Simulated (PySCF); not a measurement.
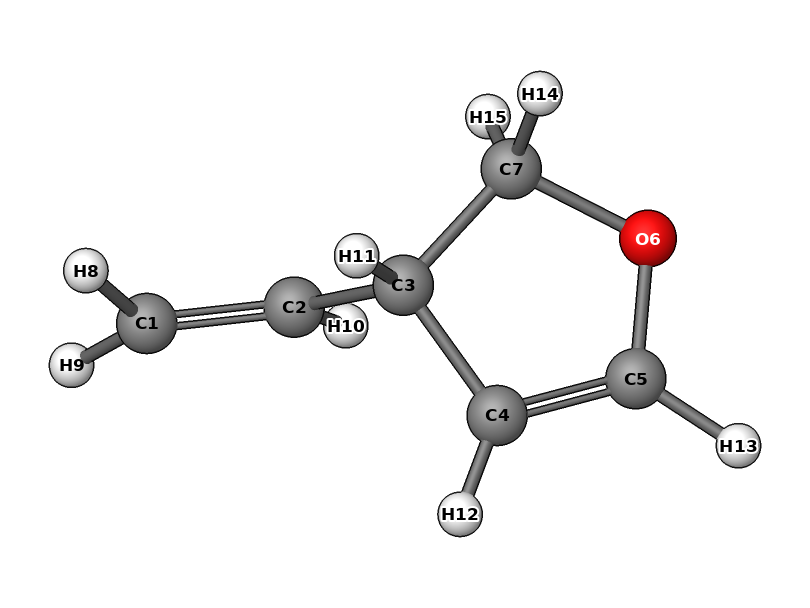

The questions are on isotropic NMR shieldings of the C atoms. Geometry: a distorted geometry made from a computed GFN2-xTB structure, not a minimum. Properties computed with GIAO PBE0/pcSseg-1 NMR shielding, non-relativistic, gas phase (PySCF 2.14.0).

Which C atom is the most shielded (lowest chemical shift)?

C3 (141.9 ppm).

Which C atom is the least shielded (highest chemical shift)?

C2 (25.8 ppm).

How wide is the range of C shifts?

116.1 ppm.

List the isotropic NMR shieldings of the C atoms.

```json
{"atom": "C1", "σ (ppm)": "60.5"}
{"atom": "C2", "σ (ppm)": "25.8"}
{"atom": "C3", "σ (ppm)": "141.9"}
{"atom": "C4", "σ (ppm)": "79.3"}
{"atom": "C5", "σ (ppm)": "26.3"}
{"atom": "C7", "σ (ppm)": "108.4"}
```

The PBE0/pcSseg-1 NMR shielding run behind this (15 atoms in its input) needed 17 s of wall time on one thread (processor not recorded).
